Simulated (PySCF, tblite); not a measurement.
# C₃H₆F₄GeSi: geometry, infrared bands and NMR shifts

Wanted: the infrared bands and NMR shifts of C₃H₆F₄GeSi (`[CH3][GeH2][Si@H](F)C(F)=C(F)F`), by calculation.

The runs use tblite 0.8.0 and PySCF 2.14.0, with density-fitted response routines of our own; the level of theory stands in each step. All values are computed, except where a source is named. Atoms are numbered from 0 throughout.

## Step 1: The starting structure

15 atoms, charge 0, multiplicity 1; geometry from: force field or distance geometry start.

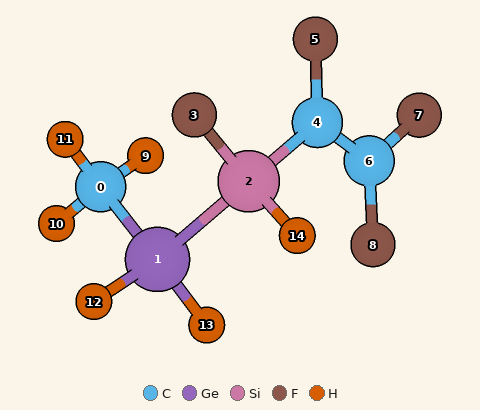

As it starts; carbon blue, germanium purple, silicon pink, fluorine brown, hydrogen orange, atoms numbered; sticks join atoms by distance.

## Step 2: Geometry optimisation with GFN2-xTB

Job settings and geometry (Å):

```
{"job": {"kind": "relax", "xc": "GFN2-xTB", "basis": "xTB"}, "charge": 0, "multiplicity": 1}
C     -2.220200     0.399900    -0.192600
Ge    -1.032900    -1.069800    -0.593500
Si     0.808000    -0.952200     0.831900
F      0.287900    -1.174100     2.410200
C      1.582100     0.718300     0.678700
F      1.618800     1.524000     1.762800
C      2.107300     1.147900    -0.487100
F      2.678700     2.382500    -0.552200
F      2.092100     0.358200    -1.593800
H     -1.698300     1.361300    -0.341900
H     -3.110300     0.352600    -0.868900
H     -2.570400     0.330200     0.864300
H     -1.770500    -2.418100    -0.353600
H     -0.546900    -0.972300    -2.057400
H      1.770300    -1.980400     0.471300
```

Run with:

```console
> OMP_NUM_THREADS=1 python probes_run.py task.json out
```

The driver reads the jobs from task.json and runs them one after another.

The program printed:

```text
step      E/eV     max force
  0    -872.84505    2.021
  1    -873.04262    1.209
  2    -873.13457    1.159
  3    -873.18237    0.748
  4    -873.22021    0.382
  5    -873.22940    0.343
  6    -873.24924    0.470
  7    -873.26398    0.460
  8    -873.27706    0.292
  9    -873.28429    0.225
 10    -873.28921    0.171
 11    -873.29175    0.165
 12    -873.29305    0.082
 13    -873.29392    0.071
 14    -873.29474    0.079
 15    -873.29554    0.101
 16    -873.29630    0.072
 17    -873.29702    0.069
 18    -873.29769    0.065
 19    -873.29816    0.055
 20    -873.29845    0.042
 21    -873.29873    0.044
 22    -873.29912    0.071
 23    -873.29958    0.073
 24    -873.29993    0.043
 25    -873.30013    0.039
 26    -873.30029    0.039
 27    -873.30056    0.059
 28    -873.30107    0.081
 29    -873.30180    0.106
 30    -873.30254    0.093
 31    -873.30317    0.056
 32    -873.30379    0.065
 33    -873.30460    0.092
 34    -873.30568    0.127
 35    -873.30679    0.113
 36    -873.30781    0.078
 37    -873.30897    0.105
 38    -873.31077    0.167
 39    -873.31345    0.227
 40    -873.31617    0.229
 41    -873.31325    0.426
 42    -873.31948    0.095
 43    -873.32046    0.079
 44    -873.32390    0.201
 45    -873.32555    0.179
 46    -873.32879    0.103
 47    -873.33018    0.095
 48    -873.33248    0.167
 49    -873.33434    0.272
 50    -873.33885    0.354
 51    -873.34321    0.235
 52    -873.34811    0.161
 53    -873.34886    0.337
 54    -873.35256    0.169
 55    -873.35742    0.097
 56    -873.36332    0.101
 57    -873.36544    0.215
 58    -873.36785    0.112
 59    -873.37254    0.156
 60    -873.37776    0.135
 61    -873.37976    0.269
 62    -873.38258    0.104
 63    -873.38432    0.089
 64    -873.38702    0.110
 65    -873.38897    0.105
 66    -873.39158    0.072
 67    -873.39256    0.075
 68    -873.39302    0.048
 69    -873.39349    0.055
 70    -873.39407    0.058
 71    -873.39472    0.069
 72    -873.39504    0.078
 73    -873.39540    0.069
 74    -873.39571    0.066
 75    -873.39603    0.049
 76    -873.39629    0.029
 77    -873.39646    0.023
 78    -873.39657    0.024
 79    -873.39667    0.033
 80    -873.39679    0.035
 81    -873.39689    0.025
 82    -873.39695    0.017
 83    -873.39698    0.014
 84    -873.39700    0.011
 85    -873.39702    0.012
 86    -873.39707    0.016
 87    -873.39714    0.023
 88    -873.39723    0.029
 89    -873.39734    0.039
 90    -873.39748    0.043
 91    -873.39763    0.036
 92    -873.39779    0.029
 93    -873.39793    0.030
 94    -873.39809    0.038
 95    -873.39825    0.038
 96    -873.39840    0.027
 97    -873.39848    0.020
 98    -873.39853    0.016
 99    -873.39857    0.018
100    -873.39864    0.019
101    -873.39872    0.022
102    -873.39880    0.023
103    -873.39886    0.028
104    -873.39891    0.027
105    -873.39897    0.019
106    -873.39903    0.016
107    -873.39909    0.015
108    -873.39914    0.019
109    -873.39919    0.021
110    -873.39924    0.018
111    -873.39929    0.020
112    -873.39935    0.020
113    -873.39940    0.022
114    -873.39944    0.016
115    -873.39949    0.014
116    -873.39952    0.018
117    -873.39955    0.018
118    -873.39958    0.018
119    -873.39964    0.021
120    -873.39971    0.021
121    -873.39977    0.026
122    -873.39982    0.022
123    -873.39987    0.018
124    -873.39991    0.021
125    -873.39996    0.020
126    -873.40002    0.024
127    -873.40009    0.023
128    -873.40016    0.030
129    -873.40025    0.032
130    -873.40039    0.027
131    -873.40061    0.038
132    -873.40093    0.043
133    -873.40124    0.060
134    -873.40162    0.063
135    -873.40195    0.046
136    -873.40214    0.023
137    -873.40221    0.025
138    -873.40228    0.019
139    -873.40233    0.029
140    -873.40238    0.016
141    -873.40241    0.011
142    -873.40243    0.009
```

Relaxation path: (not every step is listed)

| step | energy from step 0 (eV) | largest force (eV/Å) |
| --- | --- | --- |
| 0 | 0.0000 | 2.0208 |
| 1 | -0.1976 | 1.2091 |
| 2 | -0.2895 | 1.1588 |
| 3 | -0.3373 | 0.7477 |
| 4 | -0.3752 | 0.3823 |
| 5 | -0.3844 | 0.3433 |
| 6 | -0.4042 | 0.4705 |
| 7 | -0.4189 | 0.4603 |
| 8 | -0.4320 | 0.2925 |
| 20 | -0.4534 | 0.0416 |
| 32 | -0.4587 | 0.0651 |
| 44 | -0.4788 | 0.2006 |
| 56 | -0.5183 | 0.1009 |
| 68 | -0.5480 | 0.0481 |
| 80 | -0.5517 | 0.0345 |
| 92 | -0.5527 | 0.0289 |
| 104 | -0.5539 | 0.0267 |
| 116 | -0.5545 | 0.0176 |
| 128 | -0.5551 | 0.0305 |
| 137 | -0.5572 | 0.0245 |
| 138 | -0.5572 | 0.0191 |
| 139 | -0.5573 | 0.0291 |
| 140 | -0.5573 | 0.0157 |
| 141 | -0.5574 | 0.0108 |
| 142 | -0.5574 | 0.0087 |

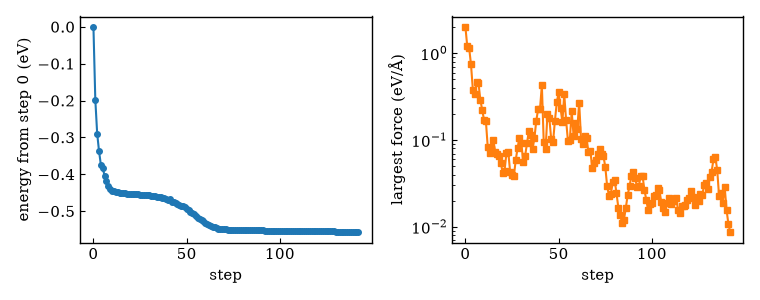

Energy and force, step by step.

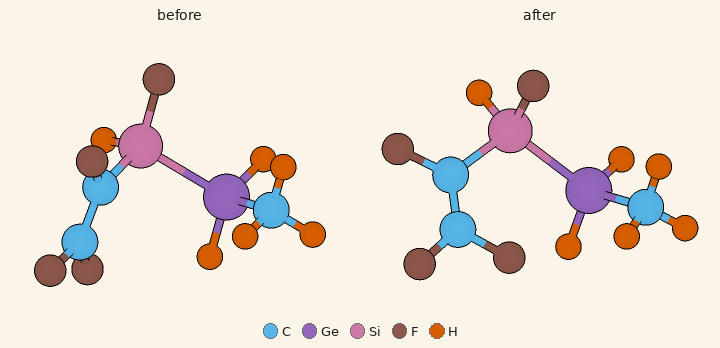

The geometry before (left) and after (right).

Close pairs (by a distance rule), those that changed most:

| bond | before (Å) | after (Å) | change (Å) |
| --- | --- | --- | --- |
| Si2–F3 | 1.677 | 1.614 | -0.063 |
| Si2–C4 | 1.848 | 1.903 | +0.056 |
| Ge1–H12 | 1.555 | 1.509 | -0.046 |
| Ge1–H13 | 1.546 | 1.501 | -0.044 |
| C6–F7 | 1.362 | 1.323 | -0.039 |
| C0–Ge1 | 1.931 | 1.968 | +0.037 |
| C0–H10 | 1.119 | 1.087 | -0.032 |
| C0–H11 | 1.116 | 1.087 | -0.028 |

The next job starts from the end point, and lists it.

## Step 3: Harmonic vibrations with GFN2-xTB

Job settings and geometry (Å):

```
{"job": {"kind": "ir", "xc": "GFN2-xTB", "basis": "xTB"}, "charge": 0, "multiplicity": 1}
C     -2.328620     0.281359    -0.419591
Ge    -0.890456    -1.043442    -0.642040
Si     0.767557    -0.936056     0.993983
F      0.091184    -0.454684     2.378098
C      2.035020     0.434594     0.622447
F      3.188376     0.422972     1.315984
C      1.853699     1.379820    -0.283876
F      2.663312     2.369415    -0.625598
F      0.732374     1.432690    -1.011880
H     -1.969293     1.285097    -0.626974
H     -3.156977     0.068810    -1.090779
H     -2.704445     0.255858     0.600557
H     -1.516408    -2.415645    -0.584585
H     -0.323589    -0.976628    -2.030572
H      1.553853    -2.096173     1.382913
```

The program printed:

```text
mode    cm-1     km/mol
  1      15.7      0.69
  2      63.6      0.54
  3      82.3      1.52
  4      91.2      3.66
  5     111.7      0.47
  6     127.6      1.07
  7     147.0      3.21
  8     165.8     10.43
  9     211.3     11.97
 10     232.5     12.29
 11     339.1     32.81
 12     357.4      8.14
 13     392.2     28.02
 14     437.1     23.25
 15     455.5      2.21
 16     490.4     16.98
 17     575.8     72.88
 18     588.8     49.51
 19     616.1     88.90
 20     632.0    258.36
 21     642.6     47.96
 22     657.3     84.39
 23     802.8    247.31
 24     816.7    105.15
 25     837.4    117.71
 26     880.2    154.79
 27    1004.1     79.26
 28    1156.6    281.37
 29    1173.3    163.37
 30    1325.0      3.69
 31    1450.7      0.55
 32    1453.5      1.35
 33    1736.8    229.04
 34    1937.0    333.70
 35    2006.0    453.96
 36    2326.8    238.74
 37    3011.3     18.06
 38    3014.2     13.08
 39    3028.6     13.83
```

The strongest bands and the atoms that carry them (share of the mass-weighted mode):

| cm⁻¹ | km/mol | atoms |
| --- | --- | --- |
| 632 | 258.4 | H14 56 %, H12 12 % |
| 803 | 247.3 | F3 47 %, Si2 33 % |
| 1157 | 281.4 | C6 41 %, C4 25 %, F5 14 %, F8 12 % |
| 1173 | 163.4 | C4 43 %, C6 35 %, F5 12 % |
| 1737 | 229.0 | C6 56 %, C4 42 % |
| 1937 | 333.7 | H12 82 %, H13 17 % |
| 2006 | 454.0 | H13 82 %, H12 17 % |
| 2327 | 238.7 | H14 97 % |

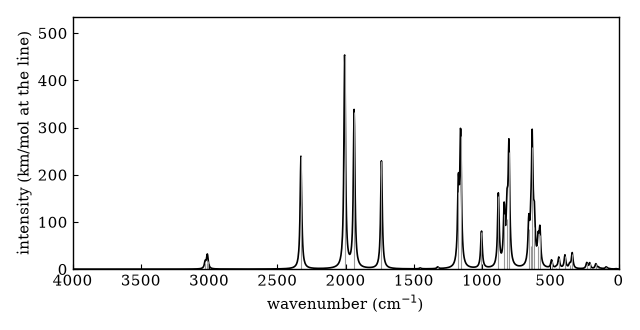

The infrared spectrum from these modes, unscaled. Lines are broadened to a width of 14 cm⁻¹ (Lorentzian).

## Step 4: NMR shieldings: PBE0/pcSseg-1

Settings changed since step 3:

```diff
@@ -1,2 +1,2 @@
-{"job": {"kind": "ir", "xc": "GFN2-xTB", "basis": "xTB"}, "charge": 0, "multiplicity": 1}
+{"job": {"kind": "nmr", "xc": "PBE0", "basis": "pcSseg-1"}, "charge": 0, "multiplicity": 1}
 C     -2.328620     0.281359    -0.419591
```

Method: GIAO PBE0/pcSseg-1 NMR shielding, non-relativistic, gas phase.

The program printed:

```text
coarse grid: 65400 points
cycle   1  E = -2882.4542556055  dE =  4.531e-01  |g| = 1.241e+00  |ddm| = 3.693e+00
cycle   2  E = -2882.1955902370  dE =  2.587e-01  |g| = 1.738e+00  |ddm| = 1.945e+00
cycle   3  E = -2882.6337655611  dE = -4.382e-01  |g| = 2.249e-01  |ddm| = 1.406e+00
cycle   4  E = -2882.6407209166  dE = -6.955e-03  |g| = 7.872e-02  |ddm| = 2.179e-01
cycle   5  E = -2882.6414642575  dE = -7.433e-04  |g| = 1.740e-02  |ddm| = 6.229e-02
cycle   6  E = -2882.6415142567  dE = -5.000e-05  |g| = 6.831e-03  |ddm| = 1.693e-02
cycle   7  E = -2882.6415226159  dE = -8.359e-06  |g| = 1.219e-03  |ddm| = 6.351e-03
final grid: 137240 points
cycle   8  E = -2882.6415863457  dE =  2.914e-07  |g| = 1.853e-03  |ddm| = 3.385e-03
cycle   9  E = -2882.6415850233  dE =  1.322e-06  |g| = 3.032e-03  |ddm| = 3.903e-03
cycle  10  E = -2882.6415871296  dE = -2.106e-06  |g| = 2.244e-04  |ddm| = 2.406e-03
cycle  11  E = -2882.6415871397  dE = -1.016e-08  |g| = 4.554e-05  |ddm| = 1.995e-04
cycle  12  E = -2882.6415871401  dE = -3.379e-10  |g| = 6.751e-06  |ddm| = 4.585e-05
converged SCF energy = -2882.6415871401

GIAO shielding tensors (ppm)
atom      isotropic    diamagn.    paramagn.     s11        s22        s33       span
  0 C      196.128     252.198     -56.070    193.403    196.117    198.864      5.461
  1 Ge    1602.587    2760.863   -1158.276   1537.663   1554.865   1715.233    177.570
  2 Si     332.064     878.194    -546.130    260.900    342.199    393.092    132.192
  3 F      392.374     469.213     -76.839    348.736    373.117    455.269    106.533
  4 C       45.949     260.338    -214.389     12.339     41.428     84.079     71.740
  5 F      384.770     466.001     -81.232    300.557    376.391    477.361    176.804
  6 C       12.671     249.177    -236.506    -61.656     45.722     53.948    115.604
  7 F      255.010     468.409    -213.399    208.507    274.437    282.086     73.578
  8 F      286.091     478.862    -192.771    236.308    287.374    334.591     98.283
  9 H       31.180      32.244      -1.064     24.793     29.854     38.894     14.101
 10 H       31.185      28.906       2.280     25.469     27.577     40.510     15.041
 11 H       31.120      30.804       0.316     25.416     28.598     39.346     13.931
 12 H       28.081      30.287      -2.206     21.209     22.592     40.442     19.234
 13 H       28.171      31.535      -3.364     21.648     23.314     39.549     17.901
 14 H       25.813      27.651      -1.838     23.248     23.492     30.699      7.451
```

It took 78 s on 1 thread of Arm Neoverse N1, shared host; peak memory 0.93 GiB.

The references, computed at this level on geometries of the same kind, shield at (ppm): ¹H TMS 31.72, ¹³C TMS 186.9, ²⁹Si TMS 349.2, ¹⁹F CFCl3 170.9, ⁷³Ge GeMe4 1331. Their shielding less the atom's gives the shift. The references are single molecules in the gas phase, so shifts against H2O, NH3, PH3, H3PO4 or CFCl3 are not on the usual liquid scales and can be off by tens of ppm. Atoms listed in one row are averaged.

| atoms | environment | σ (ppm) | δ (ppm) |
| --- | --- | --- | --- |
| C6 | fully substituted alkene carbon | 12.7 | 174.3 |
| C4 | fully substituted alkene carbon | 45.9 | 141.0 |
| C0 | methyl carbon bonded to Ge | 196.1 | -9.2 |
| H14 | hydrogen on a silicon bonded to C, F, Ge | 25.81 | 5.90 |
| H12 | hydrogen on a germanium bonded to C, Si | 28.08 | 3.64 |
| H13 | hydrogen on a germanium bonded to C, Si | 28.17 | 3.55 |
| H9, H10, H11 | hydrogen on a methyl carbon bonded to Ge | 31.16 | 0.56 |
| Ge1 | germanium bonded to C, Si, 2 H | 1603 | -272 |
| Si2 | silicon bonded to C, F, Ge, H | 332.1 | 17.1 |
| F7 | vinylic fluorine | 255.0 | -84.1 |
| F8 | vinylic fluorine | 286.1 | -115.1 |
| F5 | vinylic fluorine | 384.8 | -213.8 |
| F3 | fluorine bonded to Si | 392.4 | -221.4 |

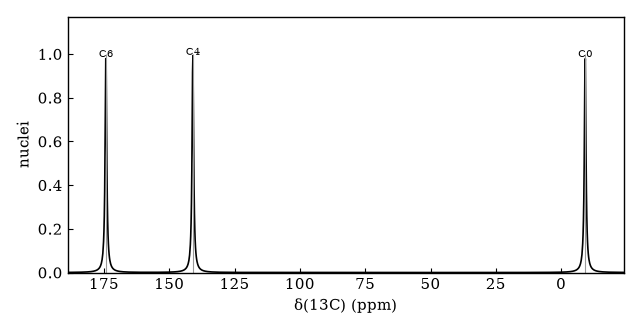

¹³C lines at the computed shifts, without couplings. Lines are broadened to a width of 0.73 ppm (Lorentzian).

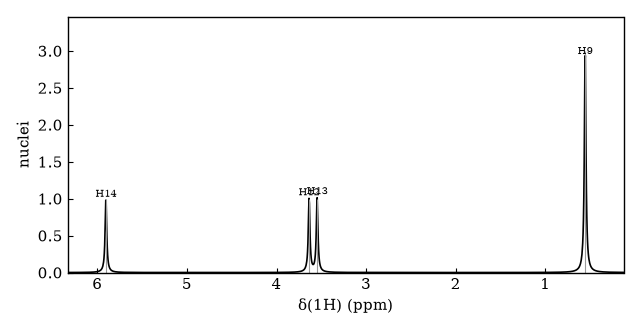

¹H lines at the computed shifts, without couplings. Lines are broadened to a width of 0.02 ppm (Lorentzian).

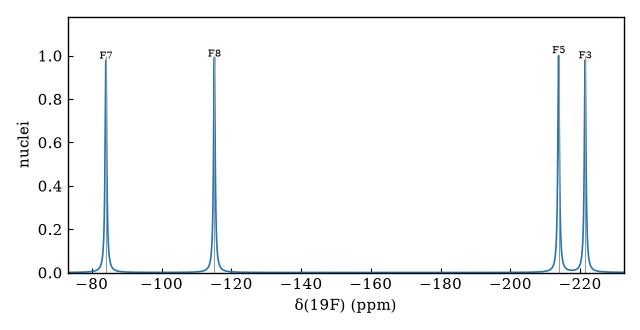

¹⁹F lines at the computed shifts, without couplings. Lines are broadened to a width of 0.55 ppm (Lorentzian).

The run also stored atomic charges by several schemes (e):

| atoms | Mulliken | IAO | Hirshfeld | ESP fit |
| --- | --- | --- | --- | --- |
| C0 | -0.53 | -0.66 | -0.19 | -0.38 |
| Ge1 | -0.17 | 0.34 | 0.23 | 0.31 |
| Si2 | 1.06 | 0.95 | 0.34 | 0.31 |
| F3 | -0.42 | -0.54 | -0.21 | -0.23 |
| C4 | -0.16 | -0.10 | -0.06 | -0.13 |
| F5 | -0.27 | -0.25 | -0.08 | -0.10 |
| C6 | 0.59 | 0.52 | 0.15 | 0.35 |
| F7 | -0.22 | -0.22 | -0.06 | -0.12 |
| F8 | -0.25 | -0.24 | -0.04 | -0.12 |

IAO charges:

C0 -0.66; Ge1 0.34; Si2 0.95; F3 -0.54; C4 -0.10; F5 -0.25; C6 0.52; F7 -0.22; F8 -0.24; H9 0.16; H10 0.16; H11 0.16; H12 -0.08; H13 -0.07; H14 -0.12

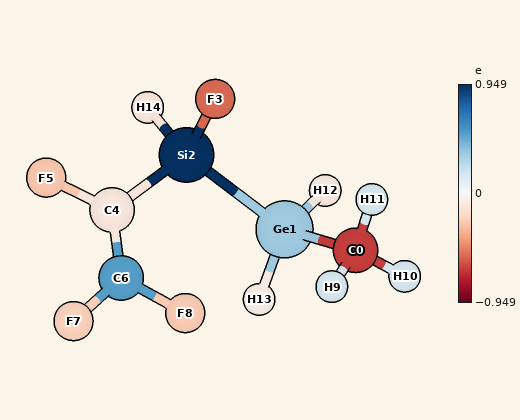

IAO charges, as colours on the atoms.

Mayer bond orders: C0–Ge1 1.01, Ge1–Si2 0.85, Si2–F3 0.94, Si2–C4 0.84, C4–F5 0.91, C4–C6 1.70, C6–F7 1.04, C6–F8 0.97.

## Step 5: Outcome

| quantity | value |
| --- | --- |
| strongest single infrared mode (GFN2-xTB) | 2006 cm⁻¹, 454 km/mol |
| zero-point energy (GFN2-xTB) | 50.6 kcal/mol |
| ¹³C shifts against TMS (PBE0/pcSseg-1) | 174.3, 141.0, -9.2 ppm |
| ¹H shifts against TMS (PBE0/pcSseg-1, means over atoms taken as alike) | 5.90, 3.64, 3.55, 0.56 ppm |
| ⁷³Ge shifts against GeMe4 (PBE0/pcSseg-1) | -272 ppm |
| ²⁹Si shifts against TMS (PBE0/pcSseg-1) | 17.1 ppm |
| ¹⁹F shifts against CFCl3 (PBE0/pcSseg-1) | -84.1, -115.1, -213.8, -221.4 ppm |

Over 142 steps the energy fell by 0.557 eV; of the close pairs, Si2–F3 changed most, 1.677 to 1.614 Å. All 39 modes are real, so the xTB geometry is a minimum. The strongest single mode, at 2006 cm⁻¹, moves mainly H13. Unscaled tight-binding wavenumbers are off by several per cent, some by more. Its intensities can rank the bands wrongly. Spin-orbit coupling is left out, which matters for shieldings and couplings at and beside the heavy atoms.
